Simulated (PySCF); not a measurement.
**C7H8O2Si: density, localisation and related maps**

```xyz
18

C     3.1128    0.7984   -0.4622
C     2.1148   -0.0355   -0.6840
C     1.2318   -0.6026    0.3818
C    -0.2131   -0.2830    0.1785
C    -0.7032    0.7867   -0.4741
C    -2.1646    0.9312   -0.5555
O    -2.7280    1.7246   -1.2776
Si   -2.9515   -0.3657    0.6383
C    -1.2279   -1.2243    0.7278
O    -0.9577   -2.3443    1.0999
H     3.7281    1.1738   -1.2616
H     3.3623    1.1373    0.5303
H     1.8822   -0.3599   -1.6898
H     1.5377   -0.2257    1.3632
H     1.3230   -1.6948    0.4130
H    -0.0725    1.5361   -0.9317
H    -3.2763    0.2440    1.9235
H    -4.0067   -1.1902    0.0686
```

Geometry: GFN2-xTB.

These are results of PySCF 2.14.0, PBE0/pcSseg-1, SCF density, gas phase, non-relativistic, not measurements.

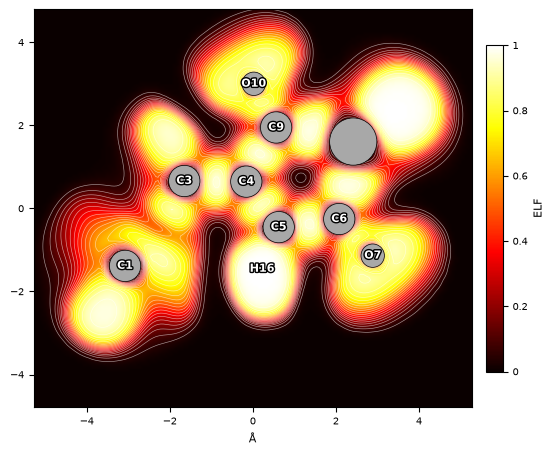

Figure 1. Electron localisation function on the plane of atoms C5, C4 and C9. Grey discs cover the atomic cores.

Question: What do the fields say about this system?

Answer: The section cuts through C, O and H sites. C–O (1.21 Å): the ELF peaks at about 0.85 between the atoms: a multiple bond. C–C (1.35 Å): the ELF peaks at about 0.95 between the atoms: localised, covalent bonding. C–H (1.08 Å): the ELF climbs to about 1 towards the hydrogen, as it does in any bond to H (an ordinary covalent bond to hydrogen). C–C (1.47 Å): the ELF peaks at about 0.95 between the atoms, as expected for localised, covalent bonding. The ELF also peaks beside O7 and O10, away from the bonds: lone-pair regions.

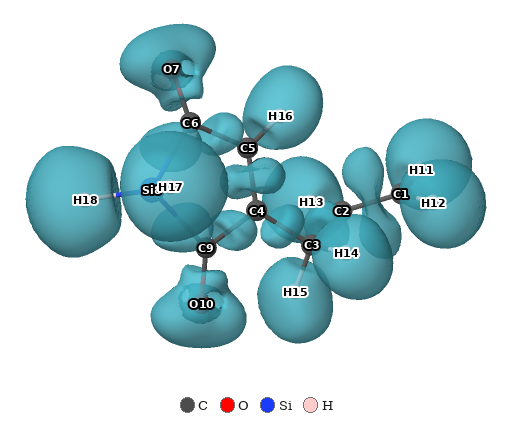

Figure 2. Isosurface of the electron localisation function at 0.75 (cyan), seen at a tilt. Core shells and regions of very low density are left out.

Question: What do the ELF domains correspond to?

Answer: The surface consists of six regions between bonded C–C atoms (shared pairs), two regions between bonded C–Si atoms (shared pairs), eight regions around hydrogen nuclei and two regions on O in which the atom's valence shell and bonds are merged. Profiles from the grid: C–C (1.32 Å): the ELF peaks at about 0.90 between the atoms: a multiple bond.

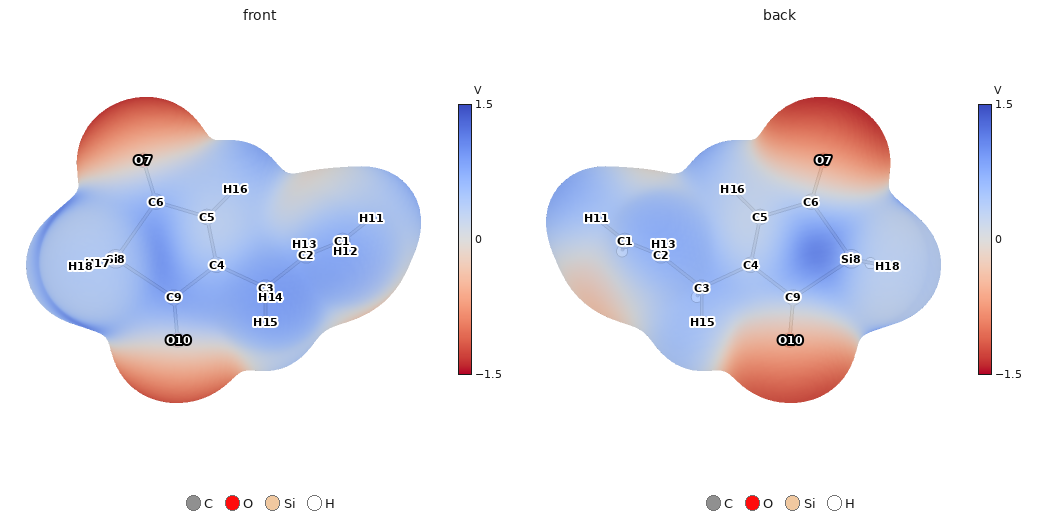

Figure 3. The molecular electrostatic potential painted on the density surface at 0.001 e/bohr³, seen from the front and from behind; red is negative and blue positive.

Question: Which sites attract a positive test charge, and which a negative one?

Answer: A positive charge is drawn to the negative regions and a negative charge to the positive ones. The most negative region (about −1.4 V) lies over O7, the most positive (about +1.0 V) over Si8. O7 is a likely acceptor of a hydrogen bond.

The PBE0/pcSseg-1 NMR shielding run behind this (18 atoms in its input) took 3.3 min of wall time on one thread of Intel Xeon at 2.5 GHz, with a peak memory of 0.96 GiB. The host was shared with other jobs, which can slow a run.
